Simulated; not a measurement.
# Into the barrier: HfN/AlN/Mo

The density of states of HfN/AlN/Mo, layer by layer along the current (PBE). Dotted lines bound the barrier, the dashed one is the Fermi level; the scale's end colour stands for higher values too. The parts are HfN rock salt (001), AlN zinc blende (001) and Mo bcc (001). To fit on one net, parts of the stack are strained in the plane by up to 1.5 %. Spin–orbit coupling is left out. The barrier's end planes leave it with Al₄N₅ in the cell rather than whole units of AlN. The stack stands between vacuum, so its outermost layers are free surfaces.

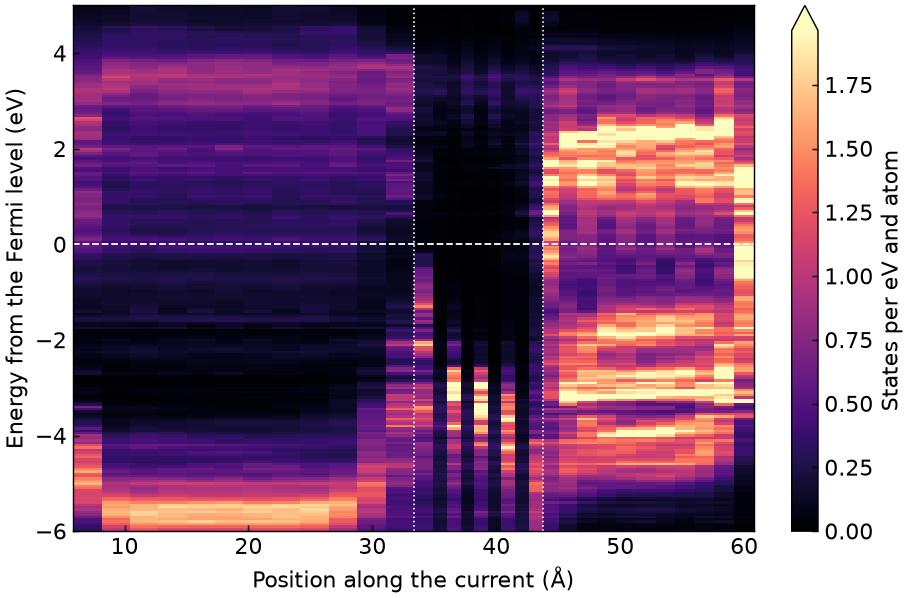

Within 0.15 eV of the Fermi level the layers inside the left electrode have 0.23 to 0.41 states per eV and atom and those inside the right one 0.53 to 0.76; the barrier's first layer has 0.051 (N), its last one 0.26 (N), and those between them 0.0028 to 0.066 (Al) and 0.0062 to 0.056 (N).

Unless a measurement is named, the values are calculated.

Run time: 11 min on 4 threads of Arm Neoverse V2, shared host (SCF, transmission and DOS, PBE, Hf12Al4Mo11N17, 44 atoms, k-mesh 8×8×1, cutoff 420 eV).
